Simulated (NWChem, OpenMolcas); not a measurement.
# CH4F2OSi (SMILES C[Si](O)(F)F): methods side by side

CH4F2OSi has 9 atoms, charge 0, and is taken as a singlet. As SMILES, `C[Si](O)(F)F`. The coordinates come from a PBE0-D4/def2-TZVP relaxation. This is one conformer, not always the lowest.

Each level gives the HOMO–LUMO gap (eV). The values are calculated.

| level | kind | program | value (eV) | CPU time |
| --- | --- | --- | --- | --- |
| BLYP/cc-pVDZ | GGA | OpenMolcas | 7.96 | – |
| PBE/cc-pVDZ | GGA | NWChem | 8.16 | 1.8 min |
| revPBE/cc-pVDZ | GGA | OpenMolcas | 8.17 | – |
| M06-L/cc-pVDZ | meta-GGA | OpenMolcas | 9.33 | – |
| TPSS/cc-pVDZ | meta-GGA | OpenMolcas | 8.54 | – |
| B3LYP/cc-pVDZ | global hybrid | OpenMolcas | 10.29 | – |
| PBE0/cc-pVDZ | global hybrid | OpenMolcas | 11.06 | – |
| B2PLYP/cc-pVDZ | double hybrid | OpenMolcas | 13.73 | – |

The values span 7.96 to 13.73 eV. Orbital gaps aren't excitation energies, and those of double hybrids come from the SCF part alone; they tend to grow with the share of exact exchange. CPU times are rough (shared hosts): they show what a rung costs within a factor of a few.

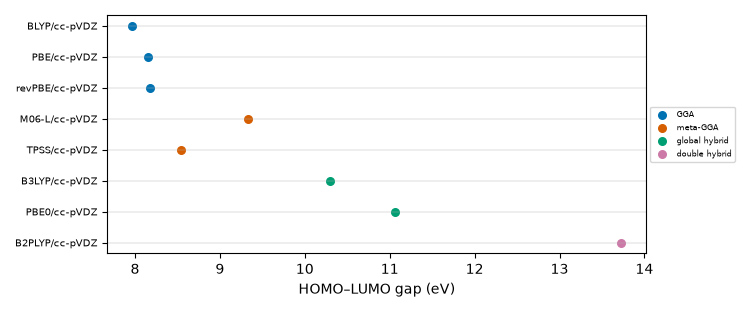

The values of the table, level by level.

Hardware used for the timed runs behind this: one thread of Intel Xeon Platinum 8259CL (Skylake/Cascade Lake). The machines were shared with other jobs.
